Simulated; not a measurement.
System: rocksalt PbTe, space group Fm-3m (No. 225), 2 atoms in the primitive cell, relaxed with r2SCAN; cubic a = 6.536 Å. Starting point: PBE, built-in PAW set, no spin polarisation, no spin-orbit coupling, 4×4×4 k mesh, 420 eV cutoff, fixed occupations. Many-body step: G0W0 with empty bands 208, screening cutoff 120 eV and frequency treatment contour deformation.

In PBE the smallest gap over these k points is 0.80 eV, with direct gaps of 0.80 eV at L, 2.01 eV at W and 2.24 eV at (0.00, 0.25, −0.25).

**What does G0W0 give?**

Over the k points that were corrected, the smallest gap goes from 0.80 eV in PBE (direct at L) to 1.02 eV in G0W0 (direct at L), a change of +0.22 eV (+28 %). Counted from the valence top, the lowest empty level moves by +0.22 eV at L, +0.29 eV at W and +0.27 eV at (0.00, 0.25, −0.25): a spread of 0.07 eV on a mean of 0.26 eV, so one scissor shift describes this level only roughly. Only two empty levels a point were corrected, so a higher one could drop under them. Down to 3.5 eV under the top, the filled levels keep their depth under the top to within 0.09 eV.

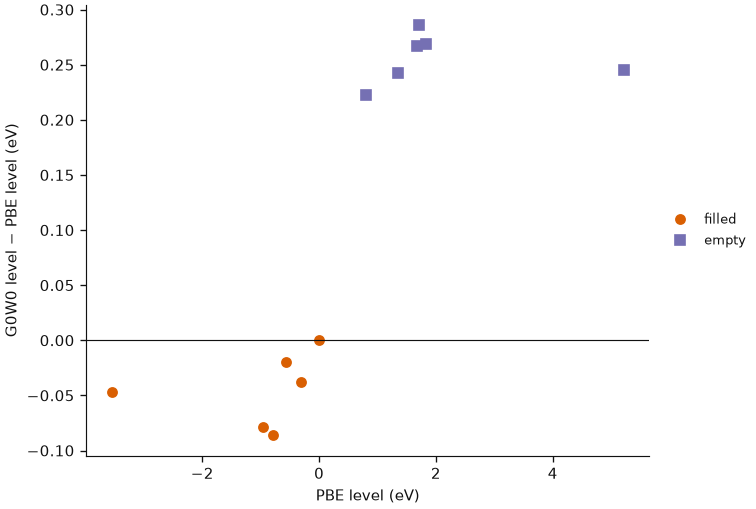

Change of each level from PBE to G0W0 against its PBE energy, both sets counted from their own valence top.

| k point | PBE direct gap (eV) | G0W0 direct gap (eV) |
| --- | --- | --- |
| L | 0.80 | 1.02 |
| W | 2.01 | 2.34 |
| (0.00, 0.25, −0.25) | 2.24 | 2.53 |

The GW screening of so narrow a gap isn't settled on this k mesh. Spin-orbit coupling is left out, which matters for Pb and Te. The k mesh is thin for GW. Bands, cutoffs and mesh are finite, so these values aren't at the basis limit.

Time and hardware: the run behind this (2 atoms in its input) took 21 s of wall time on 2 threads of Arm Neoverse V2, with a peak memory of 0.45 GiB. Launch command: `dft run input.yaml --threads 2 --pin off --max-ram 2211MiB --backend cpu --events-out ev --progress --plain --runs-dir out`. The host was shared, so the time is rough. The program was a development build.
